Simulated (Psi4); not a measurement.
**Frequency calculation, with input and output: BCl (part 1 of 4)**

The run: frequency calculation of BCl, SMILES [B]Cl. Method and program: MP2/6-31G*, RHF (Psi4 1.11).

The geometry was optimised with mp2/6-31G*.

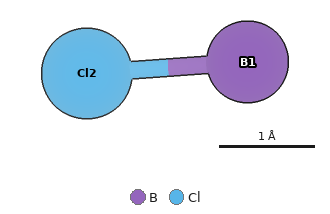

Figure 1. The structure as given in the input (ball-and-stick view, seen at a tilt; atoms are numbered from 1 in the order of the input). Bond lengths as drawn: B–Cl 1.72 Å.

**Input (calc.dat)**
```
memory 1600 mb

molecule molecule1 {
  0 1
  B      0.000000     0.000000    -0.105035
  Cl     0.000000     0.000000     1.611598
}

set globals {
  t                          298.15
  freeze_core                true
  rotational_symmetry_number 1
}

e_tot, wfn = freq('mp2/6-31G*', return_wfn=True)
print_variables()
```

Run on 1 thread of AMD EPYC (Zen 5), 192 GiB of memory available, shared host.

Run as:
```bash
psi4 calc.dat calc.out -n 1
```

**Output**
```
Psi4 1.11 release

         ----------------------------------------------------------
                                   FINDIF
         ----------------------------------------------------------

  Using finite-differences of gradients to determine vibrational frequencies and
  normal modes. Resulting frequencies are only valid at stationary points.
    Generating geometries for use with 3-point formula.
    Displacement size will be 5.00e-03.
    Number of atoms is 2.
    Number of irreps is 4.
    Number of SALCs is 3.
    Translations projected? 1. Rotations projected? 0.
    Index of SALCs per irrep:
      1 :  0
      2 :
      3 :  1
      4 :  2
    Number of SALCs per irrep:
      Irrep 1: 1
      Irrep 2: 0
      Irrep 3: 1
      Irrep 4: 1
    Number of geometries (including reference) is 5.
    Number of displacements per irrep:
      Irrep 1: 2
      Irrep 2: 0
      Irrep 3: 1
      Irrep 4: 1
 5 displacements needed ...

  //>>>>>>>>>>>>>>>>>>>>>>>>>>>>>>>>>>>//
  //    FiniteDifference Computations  //
  //<<<<<<<<<<<<<<<<<<<<<<<<<<<<<<<<<<<//

    -----------------------------------------------------------------------
                               Psi4 1.11 release

    h
    h
    h

    -----------------------------------------------------------------------

    Memory:     1.5 GiB
    Threads:    1
                ecpint, einsums, f̶o̶r̶t̶e̶, gauxc, gcp, g̶d̶m̶a̶, geometric, g̶p̶u̶_̶d̶f̶c̶c̶,
                i̶n̶t̶e̶g̶r̶a̶t̶o̶r̶x̶x̶, i̶p̶i̶, libefp, m̶d̶i̶, m̶p̶2̶d̶, m̶r̶c̶c̶, ooo,
                o̶p̶e̶n̶f̶e̶r̶m̶i̶o̶n̶p̶s̶i̶4̶, pcmsolver, p̶s̶i̶4̶f̶o̶c̶k̶c̶i̶, p̶s̶i̶x̶a̶s̶,
                p̶y̶e̶i̶n̶s̶u̶m̶s̶, r̶e̶s̶p̶, s̶i̶m̶i̶n̶t̶, s̶n̶s̶m̶p̶2̶,
                v̶2̶r̶d̶m̶_̶c̶a̶s̶s̶c̶f̶

gradient() will perform analytic gradient computation.
    SCF Algorithm Type (re)set to DF.

   => Loading Basis Set <=

    Name: 6-31G*
    Role: ORBITAL
    Keyword: BASIS

         ---------------------------------------------------------
                                   SCF
                              RHF Reference
                        1 Threads,   1525 MiB Core
         ---------------------------------------------------------

  ==> Geometry <==

    Molecular point group: c2v
    Full point group: C_inf_v

    Geometry (in Bohr), charge = 0, multiplicity = 1:

       Center              X                  Y                   Z               Mass
    ------------   -----------------  -----------------  -----------------  -----------------
         B            0.000000000000     0.000000000000    -2.467210126730    11.009305360000
         CL           0.000000000000     0.000000000000     0.776756101193    34.968852682000

  Running in c2v symmetry.

  Rotational constants: A = ************  B =      0.68321  C =      0.68321 [cm^-1]
  Rotational constants: A = ************  B =  20482.00901  C =  20482.00901 [MHz]
  Nuclear repulsion =   26.202492266518234

  Charge       = 0
  Multiplicity = 1
  Electrons    = 22
  Nalpha       = 11
  Nbeta        = 11

  ==> Algorithm <==

  SCF Algorithm Type is DF.
  DIIS enabled.
  MOM disabled.
  Fractional occupation disabled.
  Guess Type is SAD.
  Energy threshold   = 1.00e-10
  Density threshold  = 1.00e-10
  Integral threshold = 1.00e-12

  ==> Primary Basis <==

  Basis Set: 6-31G*
    Blend: 6-31G*
    Number of shells: 14
    Number of basis functions: 34
    Number of Cartesian functions: 34
    Spherical Harmonics?: false
    Max angular momentum: 2

   => Loading Basis Set <=

    Name: (6-31G* AUX)
    Role: JKFIT
    Keyword: DF_BASIS_SCF

  ==> Integral Setup <==

  DFHelper Memory: AOs need 0.002 GiB; user supplied 1.118 GiB.
  SCF_SUBTYPE=INCORE selected. In-core MEM_DF algorithm will be used.
  Using in-core AOs.

  ==> MemDFJK: Density-Fitted J/K Matrices <==

    J tasked:                   Yes
    K tasked:                   Yes
    wK tasked:                   No
    Memory [MiB]:              1144
    Algorithm:                 Core
    Schwarz Cutoff:           1E-12
    Mask sparsity (%):       0.0000
    Fitting Condition:        1E-10

   => Auxiliary Basis Set <=

  Basis Set: (6-31G* AUX)
    Blend: CC-PVDZ-JKFIT
    Number of shells: 60
    Number of basis functions: 211
    Number of Cartesian functions: 211
    Spherical Harmonics?: false
    Max angular momentum: 3

  Minimum eigenvalue in the overlap matrix is 1.6523931558E-02.
  Reciprocal condition number of the overlap matrix is 3.4390833123E-03.
    Using symmetric orthogonalization.

  ==> Pre-Iterations <==

  SCF Guess: Superposition of Atomic Densities via on-the-fly atomic UHF (no occupation information).

   -------------------------
    Irrep   Nso     Nmo
   -------------------------
     A1        18      18
     A2         2       2
     B1         7       7
     B2         7       7
   -------------------------
    Total      34      34
   -------------------------

  ==> Iterations <==

                           Total Energy        Delta E     RMS |[F,P]|

   @DF-RHF iter SAD:  -483.61918681480597   -4.83619e+02   0.00000e+00
   @DF-RHF iter   1:  -484.09639370071426   -4.77207e-01   5.77948e-03 ADIIS/DIIS
   @DF-RHF iter   2:  -484.10552458966123   -9.13089e-03   1.76220e-03 ADIIS/DIIS
   @DF-RHF iter   3:  -484.10668634935490   -1.16176e-03   6.60816e-04 ADIIS/DIIS
   @DF-RHF iter   4:  -484.10689602759675   -2.09678e-04   1.63270e-04 ADIIS/DIIS
   @DF-RHF iter   5:  -484.10691875036110   -2.27228e-05   4.50957e-05 DIIS
   @DF-RHF iter   6:  -484.10692020817510   -1.45781e-06   1.29326e-05 DIIS
   @DF-RHF iter   7:  -484.10692034785461   -1.39680e-07   1.54388e-06 DIIS
   @DF-RHF iter   8:  -484.10692034913461   -1.28000e-09   1.59736e-07 DIIS
   @DF-RHF iter   9:  -484.10692034914842   -1.38130e-11   2.88393e-08 DIIS
   @DF-RHF iter  10:  -484.10692034914922   -7.95808e-13   4.09399e-09 DIIS
   @DF-RHF iter  11:  -484.10692034914916    5.68434e-14   5.39676e-10 DIIS
   @DF-RHF iter  12:  -484.10692034914933   -1.70530e-13   6.91049e-11 DIIS
  Energy and wave function converged.

  ==> Post-Iterations <==

    Orbital Energies [Eh]
    ---------------------

    Doubly Occupied:

       1A1  -104.859099     2A1   -10.596907     3A1    -8.065144
       1B1    -8.063122     1B2    -8.063122     4A1    -7.705761
       5A1    -1.156860     6A1    -0.665240     2B1    -0.518583
       2B2    -0.518583     7A1    -0.375013

    Virtual:

       3B2     0.087024     3B1     0.087024     8A1     0.265198
       9A1     0.468400    10A1     0.563897     4B1     0.590660
       4B2     0.590660    11A1     0.650274     5B1     0.666900
       5B2     0.666900    12A1     0.836705     6B1     1.020712
       6B2     1.020712    13A1     1.094534     1A2     1.094534
      14A1     1.356827    15A1     1.504491     2A2     1.504491
       7B2     1.727649     7B1     1.727649    16A1     2.127855
      17A1     3.655895    18A1     4.683495

    Final Occupation by Irrep:
             A1    A2    B1    B2
    DOCC [     7,    0,    2,    2 ]
    NA   [     7,    0,    2,    2 ]
    NB   [     7,    0,    2,    2 ]

  @DF-RHF Final Energy:  -484.10692034914933

   => Energetics <=

    Nuclear Repulsion Energy =             26.2024922665182345
    One-Electron Energy =                -719.4439609394268018
    Two-Electron Energy =                 209.1345483237592475
    Total Energy =                       -484.1069203491493340

Computation Completed

Properties will be evaluated at   0.000000,   0.000000,   0.000000 [a0]

Properties computed using the SCF density matrix

 Multipole Moments:

 ------------------------------------------------------------------------------------
     Multipole            Electronic (a.u.)      Nuclear  (a.u.)        Total (a.u.)
 ------------------------------------------------------------------------------------

 L = 1.  Multiply by 2.5417464519 to convert [e a0] to [Debye]
 Dipole X            :          0.0000000            0.0000000            0.0000000
 Dipole Y            :          0.0000000            0.0000000            0.0000000
 Dipole Z            :         -0.5010437            0.8688031            0.3677594
 Magnitude           :                                                    0.3677594

 ------------------------------------------------------------------------------------

	total time  =          0 seconds =       0.00 minutes

  //>>>>>>>>>>>>>>>>>>>>>>>>>>>>>>>>>>>//
  //               DFMP2               //
  //<<<<<<<<<<<<<<<<<<<<<<<<<<<<<<<<<<<//

   => Loading Basis Set <=

    Name: (6-31G* AUX)
    Role: RIFIT
    Keyword: DF_BASIS_MP2

	 --------------------------------------------------------
	                          DF-MP2
	      2nd-Order Density-Fitted Moller-Plesset Theory
	              RMP2 Wavefunction,   1 Threads

	 --------------------------------------------------------

   => Auxiliary Basis Set <=

  Basis Set: (6-31G* AUX)
    Blend: CC-PVDZ-RI
    Number of shells: 42
    Number of basis functions: 132
    Number of Cartesian functions: 156
    Spherical Harmonics?: true
    Max angular momentum: 3

	 --------------------------------------------------------
	                 NBF =    34, NAUX =   132
	 --------------------------------------------------------
	   CLASS    FOCC     OCC    AOCC    AVIR     VIR    FVIR
	   PAIRS       6      11       5      23      23       0
	 --------------------------------------------------------

  DFHelper Memory: AOs need 0.002 GiB; user supplied 1.118 GiB.
  SCF_SUBTYPE=INCORE selected. In-core MEM_DF algorithm will be used.
  Using in-core AOs.

         ------------------------------------------------------------
                                     CPHF
         ------------------------------------------------------------

  ==> Geometry <==

    Molecular point group: c2v
    Full point group: C_inf_v

    Geometry (in Bohr), charge = 0, multiplicity = 1:

       Center              X                  Y                   Z               Mass
    ------------   -----------------  -----------------  -----------------  -----------------
         B            0.000000000000     0.000000000000    -2.467210126730    11.009305360000
         CL           0.000000000000     0.000000000000     0.776756101193    34.968852682000

  Nuclear repulsion =   26.202492266518234
  Reference energy  = -484.106920349149334

  ==> Basis Set <==

  Basis Set: 6-31G*
    Blend: 6-31G*
    Number of shells: 14
    Number of basis functions: 34
    Number of Cartesian functions: 34
    Spherical Harmonics?: false
    Max angular momentum: 2

   Number of roots    =         1
   Preconditioning    =    JACOBI
   Convergence cutoff =     1E-06
   Maximum iterations =       100

   => Auxiliary Basis Set <=

  Basis Set: (6-31G* AUX)
    Blend: CC-PVDZ-JKFIT
    Number of shells: 60
    Number of basis functions: 211
    Number of Cartesian functions: 211
    Spherical Harmonics?: false
    Max angular momentum: 3

  ==> CPHF Iterations <==

  => Iterations <=

             Iter  Converged  Remaining    Residual
  CGR           1          0          1   1.672E-01
  CGR           2          0          1   3.502E-02
  CGR           3          0          1   9.083E-03
  CGR           4          0          1   1.605E-03
  CGR           5          0          1   1.810E-04
  CGR           6          0          1   2.908E-05
  CGR           7          0          1   4.470E-06
  CGR           8          1          0   5.090E-07

    CGRSolver converged.

  ==> DFCorrGrad: Density-Fitted Correlated Gradients <==

    Integrals threads:           1
    Memory [GiB]:            1.118
    Schwarz Cutoff:          0E+00
    Fitting Condition:       1E-10

   => Auxiliary Basis Set <=

  Basis Set: (6-31G* AUX)
    Blend: CC-PVDZ-JKFIT
    Number of shells: 60
    Number of basis functions: 211
    Number of Cartesian functions: 211
    Spherical Harmonics?: false
    Max angular momentum: 3

	-----------------------------------------------------------
	 ==================> DF-MP2 Energies <====================
	-----------------------------------------------------------
	 Reference Energy          =    -484.1069203491493340 [Eh]
	 Singles Energy            =      -0.0000000000000000 [Eh]
	 Same-Spin Energy          =      -0.0461353324131148 [Eh]
	 Opposite-Spin Energy      =      -0.1443178127726723 [Eh]
	 Correlation Energy        =      -0.1904531451857871 [Eh]
	 Total Energy              =    -484.2973734943351474 [Eh]
	-----------------------------------------------------------
	 ================> DF-SCS-MP2 Energies <==================
	-----------------------------------------------------------
	 SCS Same-Spin Scale       =       0.3333333333333333 [-]
	 SCS Opposite-Spin Scale   =       1.2000000000000000 [-]
	 SCS Same-Spin Energy      =      -0.0153784441377049 [Eh]
	 SCS Opposite-Spin Energy  =      -0.1731813753272068 [Eh]
	 SCS Correlation Energy    =      -0.1885598194649117 [Eh]
	 SCS Total Energy          =    -484.2954801686142332 [Eh]
	-----------------------------------------------------------

  -Total Gradient:
     Atom            X                  Y                   Z
    ------   -----------------  -----------------  -----------------
       1        0.000000000000     0.000000000000     0.000234711427
       2       -0.000000000000     0.000000000000    -0.000234711432

	total time  =          0 seconds =       0.00 minutes

    Psi4 run time: 0:00:00.67

    -----------------------------------------------------------------------
                               Psi4 1.11 release

    h
    h
    h

    -----------------------------------------------------------------------

    Memory:     1.5 GiB
    Threads:    1
                ecpint, einsums, f̶o̶r̶t̶e̶, gauxc, gcp, g̶d̶m̶a̶, geometric, g̶p̶u̶_̶d̶f̶c̶c̶,
                i̶n̶t̶e̶g̶r̶a̶t̶o̶r̶x̶x̶, i̶p̶i̶, libefp, m̶d̶i̶, m̶p̶2̶d̶, m̶r̶c̶c̶, ooo,
                o̶p̶e̶n̶f̶e̶r̶m̶i̶o̶n̶p̶s̶i̶4̶, pcmsolver, p̶s̶i̶4̶f̶o̶c̶k̶c̶i̶, p̶s̶i̶x̶a̶s̶,
                p̶y̶e̶i̶n̶s̶u̶m̶s̶, r̶e̶s̶p̶, s̶i̶m̶i̶n̶t̶, s̶n̶s̶m̶p̶2̶,
                v̶2̶r̶d̶m̶_̶c̶a̶s̶s̶c̶f̶

gradient() will perform analytic gradient computation.
    SCF Algorithm Type (re)set to DF.

  ==> Geometry <==

    Molecular point group: c2v
    Full point group: C_inf_v

    Geometry (in Bohr), charge = 0, multiplicity = 1:

       Center              X                  Y                   Z               Mass
    ------------   -----------------  -----------------  -----------------  -----------------
         B            0.000000000000     0.000000000000    -2.468524307031    11.009305360000
         CL           0.000000000000     0.000000000000     0.777169846887    34.968852682000

  Running in c2v symmetry.

  Rotational constants: A = ************  B =      0.68248  C =      0.68248 [cm^-1]
  Rotational constants: A = ************  B =  20460.20660  C =  20460.20660 [MHz]
  Nuclear repulsion =   26.188542718174180

  Charge       = 0
  Multiplicity = 1
  Electrons    = 22
  Nalpha       = 11
  Nbeta        = 11

   => Auxiliary Basis Set <=

  Basis Set: (6-31G* AUX)
    Blend: CC-PVDZ-JKFIT
    Number of shells: 60
    Number of basis functions: 211
    Number of Cartesian functions: 211
    Spherical Harmonics?: false
    Max angular momentum: 3
```

Time and hardware: the Psi4 run behind this (2 atoms in its input) took 4.8 s (wall time) on one thread of AMD EPYC 9R45 (Zen 5). The machine was shared with other jobs.
